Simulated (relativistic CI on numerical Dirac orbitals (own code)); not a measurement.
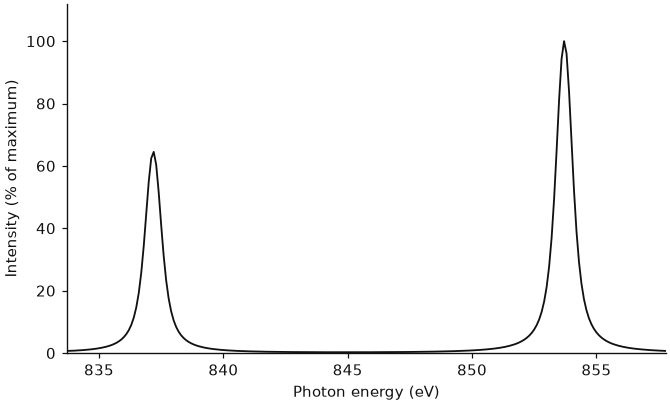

Computed core-level spectrum (absorption) of an ion of charge +3 in a field of D3h symmetry with B20 = 1,190, B40 = −730, B60 = −100, B66 = 160 cm⁻¹ (Wybourne parameters). Multiplet model: relativistic Dirac–Coulomb–Breit theory, one configuration a step, Slater integrals scaled by 0.9, 300 K, Voigt broadening (Lorentzian 0.6 eV, Gaussian 0.4 eV full widths), computed with a radial Dirac CI code.

Q: Identify the element and the shell or line.

A: M₄,₅ X-ray absorption of La³⁺, initial configuration [Xe]. The main maxima lie at 837.2 eV (64) and 853.7 eV (100), heights in % of the largest; the centroid is at 847.2 eV. The lower edge holds 0.39 of the intensity (branching ratio, edges parted at 845 eV), and the core spin-orbit splitting of the orbitals is 17.6 eV. The ground state has S = 0.00.

Caveat: free-ion energies, so absolute edge positions are off by a few eV from solids.
